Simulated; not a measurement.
# Li2O (111) on Al(111): work function and capacitance, part 3 of 7

How does Li2O (111) on Al(111) act as a gate dielectric or work-function layer?

Plane-wave DFT, PBE-D3(BJ), built-in PAW.

So far, work function, upper face (eV): step 2 (the bare metal) 4.06; step 3 (25 atoms, units 1) 2.96.

### Step 4. Single point, 25 atoms, units 1, field 0.1 V/Å

A sawtooth potential applies the field, turning back in the middle of the vacuum. With the dipole correction the typed value is the field outside the slab. The induced dipole is small, so the SCF threshold is tight.

Contents of input.yaml:

```yaml
crystal:
  lattice:
    - [5.6583213037, 7.0e-10, 0.0]
    - [-2.8291606525, 4.9002499914, 0.0]
    - [0.0, 0.0, 28.5086761203]
  atoms:
    - { symbol: Al, position: [0.0, 0.0, 0.3156933686] }
    - { symbol: Al, position: [0.0, 0.5, 0.3156933686] }
    - { symbol: Al, position: [0.5, 0.0, 0.3156933686] }
    - { symbol: Al, position: [0.5, 0.5, 0.3156933686] }
    - { symbol: Al, position: [0.3333333333, 0.1666666667, 0.3985149042] }
    - { symbol: Al, position: [0.3333333333, 0.6666666667, 0.3985149042] }
    - { symbol: Al, position: [0.8333333333, 0.1666666667, 0.3985149042] }
    - { symbol: Al, position: [0.8333333333, 0.6666666667, 0.3985149042] }
    - { symbol: Al, position: [0.1666666667, 0.3333333333, 0.4785902971] }
    - { symbol: Al, position: [0.1629161851, 0.8318006246, 0.4778720104] }
    - { symbol: Al, position: [0.6688844395, 0.3370838149, 0.4778720104] }
    - { symbol: Al, position: [0.6681993754, 0.8311155605, 0.4778720104] }
    - { symbol: Al, position: [-0.0051711195, 0.0002053496, 0.5610781769] }
    - { symbol: Al, position: [0.0053764691, 0.5051711195, 0.5610781769] }
    - { symbol: Al, position: [0.5, 0.0, 0.554392968] }
    - { symbol: Al, position: [0.4997946504, 0.4946235309, 0.5610781769] }
    - { symbol: Li, position: [0.1666666667, 0.3333333333, 0.6501075536] }
    - { symbol: Li, position: [0.5, 0.0, 0.6510348581] }
    - { symbol: Li, position: [0.8333333333, 0.6666666667, 0.6500180347] }
    - { symbol: O, position: [0.1653795427, 0.6655401207, 0.673774771] }
    - { symbol: O, position: [0.500160578, 0.3346204573, 0.673774771] }
    - { symbol: O, position: [0.8344598793, -0.000160578, 0.673774771] }
    - { symbol: Li, position: [0.1650960835, -0.0001709526, 0.6945348488] }
    - { symbol: Li, position: [0.5001709526, 0.6652670362, 0.6945348488] }
    - { symbol: Li, position: [0.8347329638, 0.3349039165, 0.6945348488] }
kpoints:
  mp_grid: { grid: [6, 6, 1] }
hamiltonian:
  xc: pbe
  dispersion: d3bj
scf:
  occupations: { method: fermi_dirac, width: 0.1 }
  convergence: { dr2_threshold: 1.0e-10 }
efield:
  axis: 3
  dipole_correction: true
  ramp_position: 0.9744
  ramp_width: 0.0638
  amplitude: 0.1
output:
  write_potential: true
  write_density: true
  volumetric_format: npy
```

Launch:

```sh
> dft run input.yaml --threads 4 --pin off --max-ram 8192MiB --backend cpu --events-out ev --progress --plain --runs-dir out
```

Numbers of over 12 decimals in the logs are rounded to 6 here.

Output:

```text
[...]
Crystal: 25 atoms, lattice volume = 790.465 Å³
Basis set: ecut = 420 eV, 15479 PW (Γ)
Bands: 67, of which v1, the nominal top of the filled ones, is band 42 counted from 1 (41 counted from 0)
Symmetry: 3 space group operations
[...]
k-points: 8 of 36 (time reversal used)
[...]
SCF iter   1: F=—  HF=-11555.662929 eV  |F-HF|=—  |Δ(HF+E_count)|=         —  Δρ=5.72e-2  dr2=7.12e1  ethr=3.10e-3  p=0.215 e·Å  D=4.93e-2 V/Å  ΔV_dip=-1.41 eV  dr2_dipole=1.66e1  V_vac-E_F(+/−)=7.60/6.40 eV  ⟨swp⟩=11.8  Hψ=3393  notcnv=0  defer=15
[...]
SCF iter  16: F=-11541.101461 eV  HF=-11541.101461 eV  |F-HF|=0.00e0  |Δ(HF+E_count)|=  9.09e-12  Δρ=2.91e-8  dr2=1.04e-11  ethr=1.00e-12  p=0.362 e·Å  D=8.28e-2 V/Å  ΔV_dip=-2.36 eV  dr2_dipole=4.43e-13  V_vac-E_F(+/−)=3.64/3.39 eV  ⟨swp⟩=25.5  Hψ=3349  notcnv=0
SCF 1 converged in 16 iterations: F = -11541.101461 eV  dr2 = 1.04e-11
[...]
SCF converged after 16 iterations
Free energy (F): -11541.101461 eV
[...]
Internal energy: -11540.854391 eV  (E = F + TS)
E sigma→0 (E₀):  -11540.977926 eV
Entropy (-TS):   -0.247070 eV (-9.883 meV/atom)
Fermi energy:    1.039570 eV
Dipole field:    D = 0.082798 V/Å  (p = 0.361696 e·Å, saw-weighted, corrected)
Work function:   not extracted (applied field tilts the vacuum); planar V_es + V_field profile in the machine report
[...]
--- Band table (eV; the first three rows and the last of 8) ---
  k-point 0: bands = [... 38 lower, -0.5213, -0.1770, -0.1770, 0.6151, 0.8628, 0.9928, 1.0084, 1.0084, ... 21 higher]
  k-point 1: bands = [... 38 lower, -0.2482, -0.1363, -0.0703, 0.2918, 0.4385, 0.7721, 0.8833, 1.5320, ... 21 higher]
  k-point 2: bands = [... 38 lower, 0.1343, 0.1861, 0.6962, 1.1966, 1.2988, 1.3155, 1.7321, 1.8495, ... 21 higher]
  k-point 7: bands = [... 38 lower, -0.2136, 0.3617, 0.3732, 1.4558, 2.1807, 2.2315, 2.3066, 2.9172, ... 21 higher]
```

Run time: 2 min. Hardware: 4 threads of AMD EPYC (Zen 3), shared host; peak memory 1.5 GiB; 4.6 min of CPU time.

In the SCF lines HF is the Harris–Foulkes energy and dr2 the Hartree energy of the density residual, in eV; the loop may stop once dr2 is under the threshold and the program's other checks hold. Hψ counts applications of the Hamiltonian.

This step gave:

| Property | Result |
| --- | --- |
| energy at zero smearing | -11540.9779 eV |
| dipole along the normal | 0.3617 e·Å |

The dipole is 0.362 e·Å.

### Step 5. Atoms held, 25 atoms, units 1, field -0.1 V/Å

Changes to input.yaml since step 4:

```diff
@@ -44,3 +44,3 @@
   ramp_width: 0.0638
-  amplitude: 0.1
+  amplitude: -0.1
 output:
```

Output:

```text
[...]
Crystal: 25 atoms, lattice volume = 790.465 Å³
Basis set: ecut = 420 eV, 15479 PW (Γ)
Bands: 67, of which v1, the nominal top of the filled ones, is band 42 counted from 1 (41 counted from 0)
Symmetry: 3 space group operations
[...]
k-points: 8 of 36 (time reversal used)
[...]
SCF iter   1: F=—  HF=-11555.634736 eV  |F-HF|=—  |Δ(HF+E_count)|=         —  Δρ=5.72e-2  dr2=7.09e1  ethr=3.10e-3  p=-0.216 e·Å  D=-4.94e-2 V/Å  ΔV_dip=1.41 eV  dr2_dipole=1.60e1  V_vac-E_F(+/−)=6.38/7.59 eV  ⟨swp⟩=12.0  Hψ=3347  notcnv=0  defer=18
[...]
SCF iter  16: F=-11541.069434 eV  HF=-11541.069434 eV  |F-HF|=3.27e-11  |Δ(HF+E_count)|=  1.27e-11  Δρ=6.25e-8  dr2=5.47e-11  ethr=1.00e-12  p=-0.042 e·Å  D=-9.53e-3 V/Å  ΔV_dip=0.27 eV  dr2_dipole=1.89e-12  V_vac-E_F(+/−)=2.22/4.57 eV  ⟨swp⟩=24.9  Hψ=3869  notcnv=0
SCF 1 converged in 16 iterations: F = -11541.069434 eV  dr2 = 5.47e-11
[...]
SCF converged after 16 iterations
Free energy (F): -11541.069434 eV
[...]
Internal energy: -11540.822955 eV  (E = F + TS)
E sigma→0 (E₀):  -11540.946194 eV
Entropy (-TS):   -0.246479 eV (-9.859 meV/atom)
Fermi energy:    1.113268 eV
Dipole field:    D = -0.009527 V/Å  (p = -0.041617 e·Å, saw-weighted, corrected)
Work function:   not extracted (applied field tilts the vacuum); planar V_es + V_field profile in the machine report
[...]
--- Band table (eV; the first three rows and the last of 8) ---
  k-point 0: bands = [... 38 lower, -0.4976, -0.1709, -0.1709, 0.6864, 0.9374, 1.0667, 1.0810, 1.0810, ... 21 higher]
  k-point 1: bands = [... 38 lower, -0.2363, -0.0673, -0.0056, 0.3645, 0.5073, 0.8454, 0.9563, 1.6069, ... 21 higher]
  k-point 2: bands = [... 38 lower, 0.2006, 0.2521, 0.7685, 1.2734, 1.3727, 1.3888, 1.8058, 1.9247, ... 21 higher]
  k-point 7: bands = [... 38 lower, -0.1672, 0.4326, 0.4478, 1.5288, 2.2601, 2.3112, 2.3878, 2.9896, ... 21 higher]
```

Elapsed: 1.7 min, on 4 threads; peak memory 1.5 GiB.

This step gave:

```
energy at zero smearing : -11540.9462 eV
dipole along the normal : -0.04162 e·Å
```

The dipole is -0.0416 e·Å.

### Step 6. Relaxing in the field, 25 atoms, units 1, field 0.1 V/Å

Now the atoms may follow the field. A weak field makes forces of meV/Å to tens of meV/Å, so the force tolerance is set well below the usual one.

Changes to input.yaml since step 5:

```diff
@@ -44,3 +44,7 @@
   ramp_width: 0.0638
-  amplitude: -0.1
+  amplitude: 0.1
+relax:
+  f_tol: 0.001
+  max_steps: 60
+  constraints: [{ sites: [0, 1, 2, 3, 4, 5, 6, 7] }]
 output:
```

Output:

```text
[...]
Crystal: 25 atoms, lattice volume = 790.465 Å³
Basis set: ecut = 420 eV, 15479 PW (Γ), exchange–correlation on 80×80×384 points (8 copies of the dense FFT grid, shifted against one another)
Bands: 67, of which v1, the nominal top of the filled ones, is band 42 counted from 1 (41 counted from 0)
Symmetry: 3 space group operations
[...]
k-points: 8 of 36 (time reversal used)
[...]
SCF iter   1: F=—  HF=-11555.662306 eV  |F-HF|=—  |Δ(HF+E_count)|=         —  Δρ=5.72e-2  dr2=7.12e1  ethr=3.10e-3  p=0.215 e·Å  D=4.93e-2 V/Å  ΔV_dip=-1.41 eV  dr2_dipole=1.66e1  V_vac-E_F(+/−)=7.60/6.40 eV  ⟨swp⟩=11.8  Hψ=3393  notcnv=0  defer=15
[...]
SCF iter  16: F=-11541.100916 eV  HF=-11541.100916 eV  |F-HF|=2.18e-11  |Δ(HF+E_count)|=  8.55e-11  Δρ=1.82e-8  dr2=7.58e-12  ethr=1.00e-12  p=0.362 e·Å  D=8.28e-2 V/Å  ΔV_dip=-2.36 eV  dr2_dipole=1.32e-13  V_vac-E_F(+/−)=3.64/3.39 eV  ⟨swp⟩=7.8  Hψ=2471  notcnv=0
SCF 1 converged in 16 iterations: F = -11541.100916 eV  dr2 = 7.58e-12
[...]
relax step   1: F+E_penalty+E_count = -11541.10091609 eV  Δ(F+E_penalty+E_count) = +0.000e0 eV  max|allowed force component| = 3.972e-2 eV/Å  Δτ_max = 0.0000 Å  (16 SCF iters, accepted)
[...]
SCF iter   8: F=-11541.101273 eV  HF=-11541.101273 eV  |F-HF|=3.06e-10  |Δ(HF+E_count)|=   3.49e-9  Δρ=4.70e-8  dr2=4.03e-11  ethr=1.00e-12  p=0.368 e·Å  D=8.43e-2 V/Å  ΔV_dip=-2.40 eV  dr2_dipole=3.76e-14  V_vac-E_F(+/−)=3.60/3.39 eV  ⟨swp⟩=6.2  Hψ=2883  notcnv=0
SCF 2 converged in 8 iterations: F = -11541.101273 eV  dr2 = 4.03e-11
[...]
relax step   2: F+E_penalty+E_count = -11541.10127271 eV  Δ(F+E_penalty+E_count) = -3.566e-4 eV  max|allowed force component| = 1.046e-2 eV/Å  Δτ_max = 0.0101 Å  (8 SCF iters, accepted)
SCF iter   1: F=—  HF=-11541.101294 eV  |F-HF|=—  |Δ(HF+E_count)|=         —  Δρ=4.30e-5  dr2=1.79e-4  ethr=3.66e-6  p=0.368 e·Å  D=8.43e-2 V/Å  ΔV_dip=-2.40 eV  dr2_dipole=4.31e-5  V_vac-E_F(+/−)=3.60/3.39 eV  ⟨swp⟩=3.5  Hψ=937  notcnv=0  defer=55
[...]
SCF iter   7: F=-11541.101323 eV  HF=-11541.101323 eV  |F-HF|=1.67e-10  |Δ(HF+E_count)|=   8.14e-9  Δρ=5.90e-8  dr2=6.65e-11  ethr=1.00e-12  p=0.370 e·Å  D=8.46e-2 V/Å  ΔV_dip=-2.41 eV  dr2_dipole=6.15e-13  V_vac-E_F(+/−)=3.59/3.39 eV  ⟨swp⟩=6.1  Hψ=2886  notcnv=0
SCF 3 converged in 7 iterations: F = -11541.101323 eV  dr2 = 6.65e-11
relax step   3: F+E_penalty+E_count = -11541.10132256 eV  Δ(F+E_penalty+E_count) = -4.984e-5 eV  max|allowed force component| = 1.514e-3 eV/Å  Δτ_max = 0.0020 Å  (7 SCF iters, accepted)
[...]
relax step   4: F+E_penalty+E_count = -11541.10132319 eV  Δ(F+E_penalty+E_count) = -6.297e-7 eV  max|allowed force component| = 1.010e-3 eV/Å  Δτ_max = 0.0002 Å  (6 SCF iters, accepted)
SCF iter   1: F=—  HF=-11541.101281 eV  |F-HF|=—  |Δ(HF+E_count)|=         —  Δρ=5.47e-6  dr2=5.96e-7  ethr=1.63e-8  p=0.370 e·Å  D=8.46e-2 V/Å  ΔV_dip=-2.41 eV  dr2_dipole=2.33e-8  V_vac-E_F(+/−)=3.59/3.39 eV  ⟨swp⟩=2.2  Hψ=965  notcnv=0  defer=55
[...]
SCF iter   6: F=-11541.101323 eV  HF=-11541.101323 eV  |F-HF|=1.11e-10  |Δ(HF+E_count)|=  3.04e-10  Δρ=4.76e-8  dr2=1.66e-11  ethr=1.00e-12  p=0.370 e·Å  D=8.46e-2 V/Å  ΔV_dip=-2.41 eV  dr2_dipole=8.14e-14  V_vac-E_F(+/−)=3.59/3.39 eV  ⟨swp⟩=6.4  Hψ=2642  notcnv=0
SCF 5 converged in 6 iterations: F = -11541.101323 eV  dr2 = 1.66e-11
relax step   5: F+E_penalty+E_count = -11541.10132346 eV  Δ(F+E_penalty+E_count) = -2.732e-7 eV  max|allowed force component| = 7.383e-4 eV/Å  Δτ_max = 0.0006 Å  (6 SCF iters, accepted)
[...]
SCF converged after 6 iterations
Free energy (F): -11541.101323 eV
[...]
Internal energy: -11540.854434 eV  (E = F + TS)
E sigma→0 (E₀):  -11540.977878 eV
Entropy (-TS):   -0.246890 eV (-9.876 meV/atom)
Fermi energy:    1.057169 eV
Dipole field:    D = 0.084631 V/Å  (p = 0.369700 e·Å, saw-weighted, corrected)
Work function:   not extracted (applied field tilts the vacuum); planar V_es + V_field profile in the machine report
[...]
--- Forces (eV/Å), atoms counted from 1 ---
  atom   1  Al    -0.00461414    -0.00595452     0.11862512
  atom   2  Al    -0.00284970     0.00697322     0.11862512
  atom   3  Al     0.00000000    -0.00000000     0.10004005
  atom   4  Al     0.00746383    -0.00101870     0.11862512
  atom   5  Al     0.00428627     0.00817463    -0.09061635
  atom   6  Al    -0.00922257    -0.00037530    -0.09061635
  atom   7  Al     0.00493630    -0.00779933    -0.09061635
  atom   8  Al    -0.00000000    -0.00000000    -0.18409769
  atom   9  Al    -0.00000000     0.00000000     0.00002944
  atom  10  Al     0.00002035     0.00001187    -0.00003825
  atom  11  Al     0.00000011    -0.00002357    -0.00003825
  atom  12  Al    -0.00002046     0.00001169    -0.00003825
  atom  13  Al    -0.00002046    -0.00000676     0.00001366
  atom  14  Al     0.00000437     0.00002110     0.00001366
  atom  15  Al     0.00000000     0.00000000     0.00007018
  atom  16  Al     0.00001609    -0.00001434     0.00001366
  atom  17  Li    -0.00000000     0.00000000    -0.00006295
  atom  18  Li    -0.00000000     0.00000000     0.00010489
  atom  19  Li    -0.00000000     0.00000000    -0.00005769
  atom  20  O     -0.00035820    -0.00064574    -0.00001276
  atom  21  O     -0.00038013     0.00063308    -0.00001276
  atom  22  O      0.00073832     0.00001266    -0.00001276
  atom  23  Li    -0.00020546     0.00000314     0.00001866
  atom  24  Li     0.00010001    -0.00017950     0.00001866
  atom  25  Li     0.00010545     0.00017636     0.00001866
  max |Σ_I F_I| component: 3.53e-6 eV/Å
--- Band table (eV; the first three rows and the last of 8) ---
  k-point 0: bands = [... 38 lower, -0.5240, -0.1863, -0.1863, 0.6307, 0.8785, 1.0078, 1.0255, 1.0255, ... 21 higher]
  k-point 1: bands = [... 38 lower, -0.2575, -0.1199, -0.0547, 0.3079, 0.4549, 0.7883, 0.9012, 1.5492, ... 21 higher]
  k-point 2: bands = [... 38 lower, 0.1505, 0.2022, 0.7148, 1.2134, 1.3168, 1.3337, 1.7505, 1.8666, ... 21 higher]
  k-point 7: bands = [... 38 lower, -0.2035, 0.3795, 0.3912, 1.4732, 2.1978, 2.2493, 2.3256, 2.9328, ... 21 higher]
--- Relaxed structure (5 steps of the walk, 5 accepted, 0 SCFs on fresh bases) ---
  F+E_penalty+E_count = -11541.10132346 eV   max|allowed force component| = 7.383e-4 eV/Å
  atoms:
    - { symbol: Al, position: [2.127927465308138e-18, -2.927779546650942e-17, 0.315693] }
    - { symbol: Al, position: [5.551115123125783e-17, 0.5, 0.315693] }
    - { symbol: Al, position: [0.5, -2.927779546166266e-17, 0.315693] }
    - { symbol: Al, position: [0.500000, 0.5, 0.315693] }
    - { symbol: Al, position: [0.333333, 0.166667, 0.398515] }
    - { symbol: Al, position: [0.333333, 0.666667, 0.398515] }
    - { symbol: Al, position: [0.833333, 0.166667, 0.398515] }
    - { symbol: Al, position: [0.833333, 0.666667, 0.398515] }
    - { symbol: Al, position: [0.166667, 0.333333, 0.478625] }
    - { symbol: Al, position: [0.162858, 0.831797, 0.477889] }
    - { symbol: Al, position: [0.668938, 0.337142, 0.477889] }
    - { symbol: Al, position: [0.668203, 0.831062, 0.477889] }
    - { symbol: Al, position: [-0.00542365, 0.000202861, 0.561167] }
    - { symbol: Al, position: [0.00562651, 0.505424, 0.561167] }
    - { symbol: Al, position: [0.5, -2.927779546166266e-17, 0.554353] }
    - { symbol: Al, position: [0.499797, 0.494373, 0.561167] }
    - { symbol: Li, position: [0.166667, 0.333333, 0.649955] }
    - { symbol: Li, position: [0.5, -2.927779546166266e-17, 0.650841] }
    - { symbol: Li, position: [0.833333, 0.666667, 0.649867] }
    - { symbol: O, position: [0.165363, 0.665527, 0.673429] }
    - { symbol: O, position: [0.500164, 0.334637, 0.673429] }
    - { symbol: O, position: [0.834473, -0.000164116, 0.673429] }
    - { symbol: Li, position: [0.165148, -0.000170491, 0.694406] }
    - { symbol: Li, position: [0.500170, 0.665319, 0.694406] }
    - { symbol: Li, position: [0.834681, 0.334852, 0.694406] }
```

Elapsed: 2.6 min, on 4 threads; peak memory 1.5 GiB; 7.9 min of CPU time.

Step by step:

```csv
step,energy less that of the first step (eV),largest force component (eV/Å)
1,0.0000,0.0397
2,-0.0004,0.0105
3,-0.0004,0.0015
4,-0.0004,0.0010
5,-0.0004,0.0007
```

The run keeps the 3 symmetry operations that it works with, so distortions that break them were not tested.

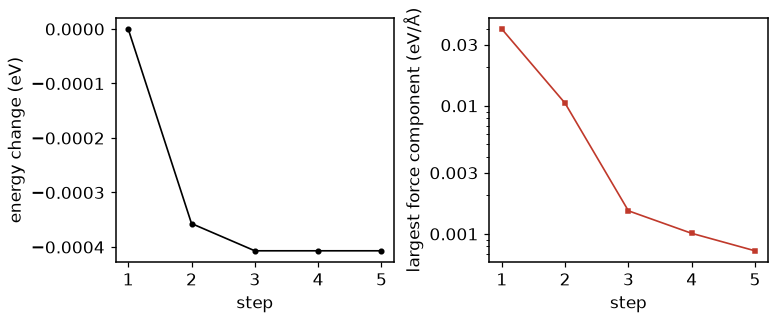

Energy and largest force along the relaxation.

The relaxed structure:

```xyz
25
Lattice="5.6583 0.0000 0.0000 -2.8292 4.9002 0.0000 0.0000 0.0000 28.5087" Properties=species:S:1:pos:R:3
Al    0.0000    0.0000    9.0000
Al   -1.4146    2.4501    9.0000
Al    2.8292    0.0000    9.0000
Al    1.4146    2.4501    9.0000
Al    1.4146    0.8167   11.3611
Al    0.0000    3.2668   11.3611
Al    4.2437    0.8167   11.3611
Al    2.8292    3.2668   11.3611
Al    0.0000    1.6334   13.6450
Al   -1.4318    4.0760   13.6240
Al    2.8312    1.6521   13.6240
Al    1.4297    4.0724   13.6240
Al   -0.0313    0.0010   15.9981
Al   -1.3981    2.4767   15.9981
Al    2.8292    0.0000   15.8039
Al    1.4294    2.4226   15.9981
Li    0.0000    1.6334   18.5293
Li    2.8292    0.0000   18.5546
Li    2.8292    3.2668   18.5268
O    -0.9472    3.2612   19.1986
O     1.8833    1.6398   19.1986
O     4.7222   -0.0008   19.1986
Li    0.9349   -0.0008   19.7966
Li    0.9478    3.2602   19.7966
Li    3.7755    1.6409   19.7966
```

This step gave:

| Item | Value |
| --- | --- |
| energy at zero smearing | -11540.9779 eV |
| dipole along the normal | 0.3697 e·Å |

The relaxation took 5 steps and lowered the energy by 4.1e-4 eV; the largest force on the free atoms ends at 7.4e-4 eV/Å.

The dipole is 0.370 e·Å.

(Continued in part 4 of 7.)

[Logs are printed without paths, hosts, clocks, repeated set-up lines and the standing remarks that a program may print on its own settings, such as how far it seeks lower states.]

[Hosts, paths, dates, database ids (printed as entryN), source tags and the programs' standing remarks are cut or masked in the printed files.]

[Maps of the electrostatic potential energy from the program leave out the sawtooth potential of an applied field or a dipole correction, so their vacuum need not be flat; planar profiles and work functions include it.]
